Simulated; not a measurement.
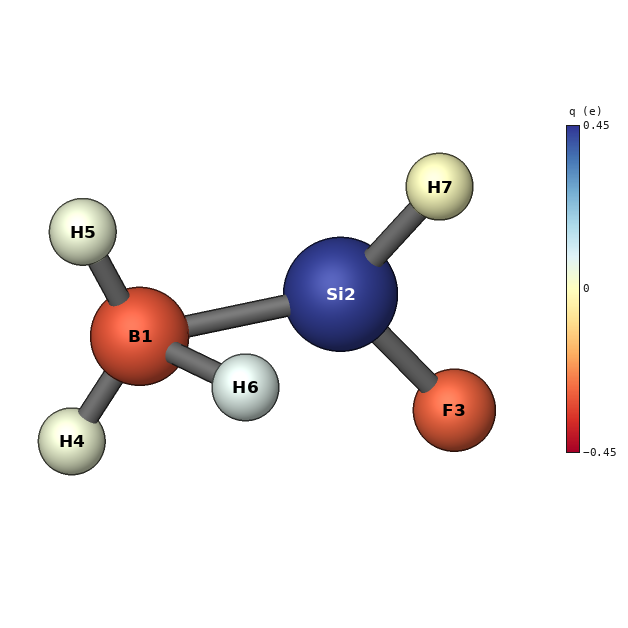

Atoms are coloured by their Mulliken charges. Computed geometry: PBE0-D4/def2-TZVP optimisation. No frequency run is at hand to confirm it as a minimum. Method: RKS PBE0-D4/def2-TZVP.

Q: Which atom carries the highest charge (most positive or least negative)?

A: Si2 (0.43 e).

Q: And the lowest?

A: B1 (−0.30 e).

List the Mulliken charges.

```json
{"atom": "B1", "value (e)": "−0.30"}
{"atom": "Si2", "value (e)": "0.43"}
{"atom": "F3", "value (e)": "−0.28"}
{"atom": "H4", "value (e)": "0.04"}
{"atom": "H5", "value (e)": "0.04"}
{"atom": "H6", "value (e)": "0.08"}
{"atom": "H7", "value (e)": "0.00"}
```

Mulliken values depend strongly on the basis set and can even reverse the polarity of a bond.

A run of the PBE0-D4/def2-TZVP calculation behind this (7 atoms in its input) took 35 s on 2 threads of Intel Xeon at 2.5 GHz. The host was shared, and the program was a development build.
